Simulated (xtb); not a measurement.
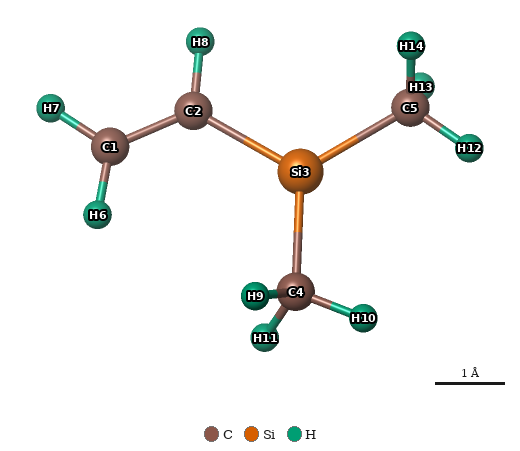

**Figure 1.** The structure (ball-and-stick view, seen at a tilt; atoms are numbered from 1 in the order of the input).

## Energy and gradient calculation of C₄H₉Si (charge +2)

The run: energy and gradient calculation of C₄H₉Si, charge +2, multiplicity 2. Method and program: GFN2-xTB (xtb 6.7.1).

The geometry is that of the parent species in another charge or spin state. The geometry comes from this level: GFN2-xTB.

## Input file (coord)
```
$coord
     -4.578031612257     -0.422429377899      0.801432849454  c
     -2.797758424770      0.860581277155     -0.437547186896  c
      0.662349006681      0.192733167451     -0.227390744576  si
      1.850287540405     -2.439334070712      1.841235752268  c
      2.826671234476      2.248679601998     -2.145122610369  c
     -4.161743844263     -1.976105505782      2.051581167200  h
     -6.550149795917      0.050776940969      0.605751709249  h
     -3.378376776561      2.403731630524     -1.659519688124  h
      1.324395657183     -2.144839151450      3.810916189227  h
      3.903134824108     -2.604590620310      1.767819892326  h
      1.063840219119     -4.256419123107      1.269801469442  h
      4.804723158167      1.723619198271     -1.917939735666  h
      2.383114718504      2.133463000180     -4.154147145242  h
      2.647562992384      4.230114135452     -1.606853021031  h
$end
```

Run on 1 thread of Intel Xeon (Sapphire Rapids), 256 GiB of memory available, shared host.

Launch command:
```bash
xtb coord --gfn 2 --json --grad --chrg 2 --uhf 1 > out.txt
```

## Log
```
* xtb version 6.7.1
   ID    Z sym.   atoms
    1    6 c      1, 2, 4, 5
    2   14 si     3
    3    1 h      6-14

           -------------------------------------------------
          |                Calculation Setup                |
           -------------------------------------------------

          program call               : xtb coord --gfn 2 --json --grad --chrg 2 --uhf 1
          coordinate file            : coord
          omp threads                :                     1

           -------------------------------------------------
          |                 G F N 2 - x T B                 |
           -------------------------------------------------

      * Hamiltonian:
        H0-scaling (s, p, d)           1.850000    2.230000    2.230000
        zeta-weighting                 0.500000
      * Dispersion:
        s8                             2.700000
        a1                             0.520000
        a2                             5.000000
        s9                             5.000000
      * Repulsion:
        kExp                           1.500000    1.000000
        rExp                           1.000000
      * Coulomb:
        alpha                          2.000000
        third order                    shell-resolved
        anisotropic                    true
        a3                             3.000000
        a5                             4.000000
        cn-shift                       1.200000
        cn-exp                         4.000000
        max-rad                        5.000000

          ...................................................
          :                      SETUP                      :
          :.................................................:
          :  # basis functions                  35          :
          :  # atomic orbitals                  34          :
          :  # shells                           20          :
          :  # electrons                        27          :
          :  max. iterations                   250          :
          :  Hamiltonian                  GFN2-xTB          :
          :  restarted?                      false          :
          :  GBSA solvation                  false          :
          :  PC potential                    false          :
          :  electronic temp.          300.0000000     K    :
          :  accuracy                    1.0000000          :
          :  -> integral cutoff          0.2500000E+02      :
          :  -> integral neglect         0.1000000E-07      :
          :  -> SCF convergence          0.1000000E-05 Eh   :
          :  -> wf. convergence          0.1000000E-03 e    :
          :  Broyden damping             0.4000000          :
          :  net charge                          2          :
          :  unpaired electrons                  1          :
          ...................................................

 iter      E             dE          RMSdq      gap      omega  full diag
   1    -13.7924648 -0.137925E+02  0.620E+00    4.00       0.0  T
   2    -13.8680070 -0.755422E-01  0.726E+00    3.06       1.0  T
   3    -13.9464056 -0.783985E-01  0.574E+00    3.21       1.0  T
   4    -13.7063002  0.240105E+00  0.529E+00    1.35       1.0  T
   5    -13.8186870 -0.112387E+00  0.340E+00    2.53       1.0  T
   6    -13.8928239 -0.741369E-01  0.193E+00    3.25       1.0  T
   7    -13.9593868 -0.665629E-01  0.957E-01    3.36       1.0  T
   8    -13.9629183 -0.353156E-02  0.571E-01    3.43       1.0  T
   9    -13.9632256 -0.307244E-03  0.400E-01    3.43       1.0  T
  10    -13.9638126 -0.586985E-03  0.165E-01    3.48       1.0  T
  11    -13.9640211 -0.208507E-03  0.126E-01    3.47       1.0  T
  12    -13.9641613 -0.140190E-03  0.781E-02    3.45       1.0  T
  13    -13.9642430 -0.817225E-04  0.287E-02    3.46       1.0  T
  14    -13.9642465 -0.349581E-05  0.174E-02    3.46       1.5  T
  15    -13.9642487 -0.221995E-05  0.592E-03    3.46       4.5  T
  16    -13.9642488 -0.142040E-06  0.509E-03    3.46       5.2  T
  17    -13.9642492 -0.339806E-06  0.280E-03    3.46       9.5  T
  18    -13.9642493 -0.101798E-06  0.488E-04    3.46      54.8  T
  19    -13.9642493  0.784768E-08  0.781E-04    3.46      34.2  T

   *** convergence criteria satisfied after 19 iterations ***

         #    Occupation            Energy/Eh            Energy/eV
      -------------------------------------------------------------
         1        2.0000           -1.1335046             -30.8442
       ...           ...                  ...                  ...
         8        2.0000           -0.8261600             -22.4810
         9        2.0000           -0.8238376             -22.4178
        10        2.0000           -0.8179264             -22.2569
        11        2.0000           -0.8166447             -22.2220
        12        2.0000           -0.8130086             -22.1231
        13        1.9483           -0.7939429             -21.6043
        14        1.0517           -0.7884166             -21.4539 (HOMO)
        15                         -0.6612551             -17.9937 (LUMO)
        16                         -0.5941652             -16.1681
        17                         -0.5365209             -14.5995
        18                         -0.5251493             -14.2900
        19                         -0.5162296             -14.0473
       ...                                ...                  ...
        34                          0.2032685               5.5312
      -------------------------------------------------------------
                  HL-Gap            0.1271615 Eh            3.4602 eV
             Fermi-level           -0.7580078 Eh          -20.6264 eV

 SCC (total)                   0 d,  0 h,  0 min,  0.009 sec
 SCC setup                      ...        0 min,  0.000 sec (  0.914%)
 Dispersion                     ...        0 min,  0.000 sec (  0.708%)
 classical contributions        ...        0 min,  0.000 sec (  0.218%)
 integral evaluation            ...        0 min,  0.001 sec ( 10.788%)
 iterations                     ...        0 min,  0.006 sec ( 61.545%)
 molecular gradient             ...        0 min,  0.002 sec ( 24.662%)
 printout                       ...        0 min,  0.000 sec (  1.035%)

         :::::::::::::::::::::::::::::::::::::::::::::::::::::
         ::                     SUMMARY                     ::
         :::::::::::::::::::::::::::::::::::::::::::::::::::::
         :: total energy             -13.717907589104 Eh    ::
         :: gradient norm              0.088988941838 Eh/a0 ::
         :: HOMO-LUMO gap              3.460240924277 eV    ::
         ::.................................................::
         :: SCC energy               -13.964226508832 Eh    ::
         :: -> isotropic ES            0.357631875252 Eh    ::
         :: -> anisotropic ES         -0.044207745169 Eh    ::
         :: -> anisotropic XC          0.003182801978 Eh    ::
         :: -> dispersion             -0.006060729592 Eh    ::
         :: repulsion energy           0.246318919728 Eh    ::
         :: add. restraining           0.000000000000 Eh    ::
         :: total charge               2.000000000107 e     ::
         :::::::::::::::::::::::::::::::::::::::::::::::::::::

           -------------------------------------------------
          |                Property Printout                |
           -------------------------------------------------

    * Orbital Energies and Occupations

         #    Occupation            Energy/Eh            Energy/eV
      -------------------------------------------------------------
         1        2.0000           -1.1335046             -30.8442
         2        2.0000           -1.0018258             -27.2611
         3        2.0000           -0.9356552             -25.4605
         4        2.0000           -0.9262502             -25.2046
         5        2.0000           -0.9028906             -24.5689
         6        2.0000           -0.8715576             -23.7163
         7        2.0000           -0.8446348             -22.9837
         8        2.0000           -0.8261600             -22.4810
         9        2.0000           -0.8238376             -22.4178
        10        2.0000           -0.8179264             -22.2569
        11        2.0000           -0.8166447             -22.2220
        12        2.0000           -0.8130086             -22.1231
        13        1.9483           -0.7939429             -21.6043
        14        1.0517           -0.7884166             -21.4539 (HOMO)
        15                         -0.6612551             -17.9937 (LUMO)
        16                         -0.5941652             -16.1681
        17                         -0.5365209             -14.5995
        18                         -0.5251493             -14.2900
        19                         -0.5162296             -14.0473
        20                         -0.4061772             -11.0526
        21                         -0.3973161             -10.8115
        22                         -0.2172826              -5.9126
        23                         -0.1762187              -4.7952
        24                         -0.1677167              -4.5638
        25                         -0.1382160              -3.7610
       ...                                ...                  ...
        34                          0.2032685               5.5312
      -------------------------------------------------------------
                  HL-Gap            0.1271615 Eh            3.4602 eV
             Fermi-level           -0.7580078 Eh          -20.6264 eV

     #   Z          covCN         q      C6AA      α(0)
     1   6 c        2.851    -0.028    28.693     8.779
     2   6 c        2.785    -0.051    29.249     8.859
     3  14 si       2.653     0.661   168.218    28.481
     4   6 c        3.651    -0.205    24.927     7.171
     5   6 c        3.651    -0.211    25.063     7.190
     6   1 h        0.926     0.209     1.052     1.604
     7   1 h        0.926     0.256     0.854     1.445
     8   1 h        0.925     0.227     0.974     1.543
     9   1 h        0.925     0.183     1.191     1.706
    10   1 h        0.924     0.200     1.099     1.640
    11   1 h        0.924     0.183     1.191     1.707
    12   1 h        0.925     0.201     1.094     1.636
    13   1 h        0.925     0.188     1.160     1.684
    14   1 h        0.924     0.188     1.161     1.685

 Mol. C6AA /au·bohr⁶  :       1815.285654
 Mol. C8AA /au·bohr⁸  :      62765.121852
 Mol. α(0) /au        :         75.130191

Wiberg/Mayer (AO) data.
largest (>0.10) Wiberg bond orders for each atom

 ---------------------------------------------------------------------------
     #   Z sym  total        # sym  WBO       # sym  WBO       # sym  WBO
 ---------------------------------------------------------------------------
     1   6 c    3.916 --     2 c    2.077     6 h    0.866     7 h    0.797
     2   6 c    3.879 --     1 c    2.077     8 h    0.843     3 si   0.778
     3  14 si   3.399 --     5 c    1.079     4 c    1.042     2 c    0.778
     4   6 c    3.912 --     3 si   1.042     9 h    0.904    11 h    0.904
                            10 h    0.879
     5   6 c    3.908 --     3 si   1.079    14 h    0.898    13 h    0.898
                            12 h    0.866
     6   1 h    0.943 --     1 c    0.866
     7   1 h    0.896 --     1 c    0.797
     8   1 h    0.936 --     2 c    0.843
     9   1 h    0.963 --     4 c    0.904
    10   1 h    0.953 --     4 c    0.879
    11   1 h    0.963 --     4 c    0.904
    12   1 h    0.941 --     5 c    0.866
    13   1 h    0.960 --     5 c    0.898
    14   1 h    0.960 --     5 c    0.898
 ---------------------------------------------------------------------------

Topologies differ in total number of bonds
Writing topology from bond orders to xtbtopo.mol

molecular dipole:
                 x           y           z       tot (Debye)
 q only:       -0.454       0.118      -0.054
   full:       -0.733       0.142      -0.047       1.901
molecular quadrupole (traceless):
                xx          xy          yy          xz          yz          zz
 q only:       15.646       1.324      -6.202      -4.466     -10.223      -9.444
  q+dip:       16.717       0.989      -6.354      -4.548     -12.182     -10.364
   full:       15.622       0.867      -6.438      -3.923      -8.608      -9.184

           -------------------------------------------------
          | TOTAL ENERGY              -13.717907589104 Eh   |
          | GRADIENT NORM               0.088988941838 Eh/α |
          | HOMO-LUMO GAP               3.460240924277 eV   |
           -------------------------------------------------

------------------------------------------------------------------------
------------------------------------------------------------------------
 total:
 *  cpu-time:     0 d,  0 h,  0 min,  0.019 sec
 * ratio c/w:     0.999 speedup
 SCF:
 *  cpu-time:     0 d,  0 h,  0 min,  0.009 sec
 * ratio c/w:     1.000 speedup
```

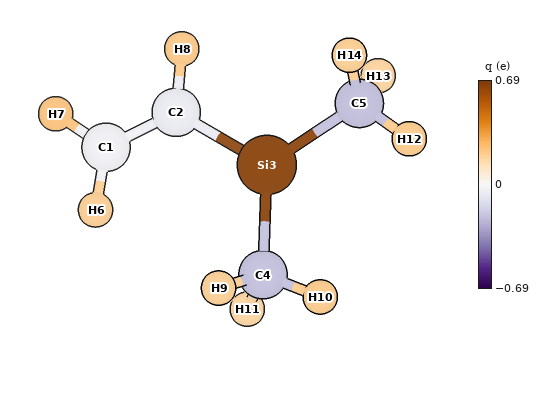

**Figure 2.** Mulliken charges, as the colour of each atom (ball-and-stick view, seen at a tilt; atoms are numbered from 1 in the order of the input). By element: C −0.21 to −0.03, Si +0.66 and H +0.18 to +0.26 e.

## Results in brief

| quantity | value |
| --- | --- |
| outcome | converged |
| electrons treated | 27 |
| total energy | −13.717908 hartree |
| dispersion energy | −0.006061 hartree |
| basis functions | 35 |
| largest force | 2.913 eV/Å |
| peak memory | 0.068 GiB |
